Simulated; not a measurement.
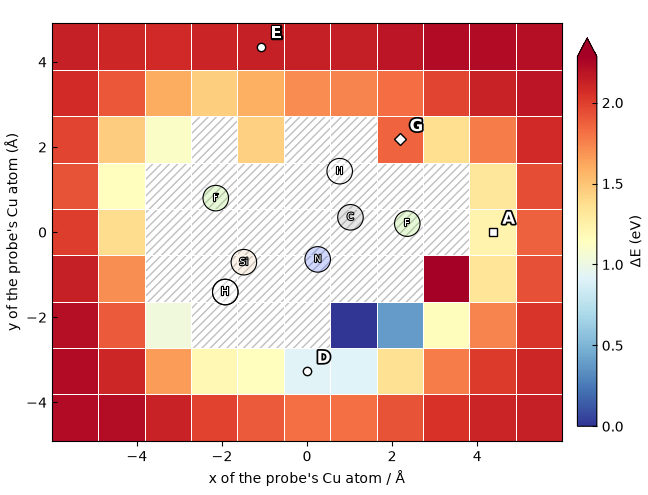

CH₃F₂NSi (SMILES FC=N[SiH2]F) with the probe Cu+. The probe is moved over the molecule's main plane. First axis: x of the probe's Cu atom. Second axis: y of the probe's Cu atom. Nothing is relaxed (molecule and probe rigid). Grid: 11 × 9 points. At 26 points there is no value (left out of the scan, as a rule where atoms come close). Energies are in eV, from the lowest grid point. Energies and slopes of some neighbouring points disagree (a jump in structure or state, or too coarse a mesh). The calculation used RKS PBE-D4/def2-SVP.

In the figure: one coloured cell a grid point, labelled circles for the molecule's atoms, projected on the plane, one colour for all values above the top of the scale, hatched blanks where no value was computed, lettered points.

Rank the lettered points by energy, lowest first.

Answer. D (0.93 eV), A (1.22 eV), G (1.86 eV), E (2.13 eV).

Cost: the run behind this (9 atoms in its input) took 21 min of wall time on one thread of Arm Neoverse N1. The command was `dft run input.yaml --threads 1 --pin off --max-ram 2560MiB --backend cpu --events-out ev --progress --plain --runs-dir out`. The host was shared, and the program was a development build.
